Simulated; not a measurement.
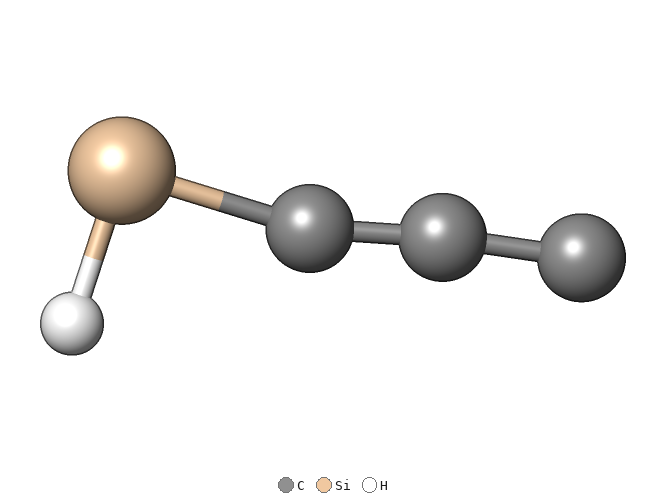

Charge +1, singlet. The computed structure is the end point of a PBE0-D4/def2-TZVP optimisation. No frequency run is at hand to confirm it as a minimum. Method: RKS PBE0-D4/def2-TZVPP.

Computed properties:

The species is C3HSi(+).
- HOMO energy (Kohn–Sham orbital): −13.69 eV
- LUMO energy (Kohn–Sham orbital): −11.01 eV
- HOMO–LUMO gap: 2.69 eV

Run time: the PBE0-D4/def2-TZVPP run behind this (5 atoms in its input) took 1.4 s (wall time) on 2 threads of AMD EPYC 7B13. The host was shared, so the time is rough. The program was a development build.
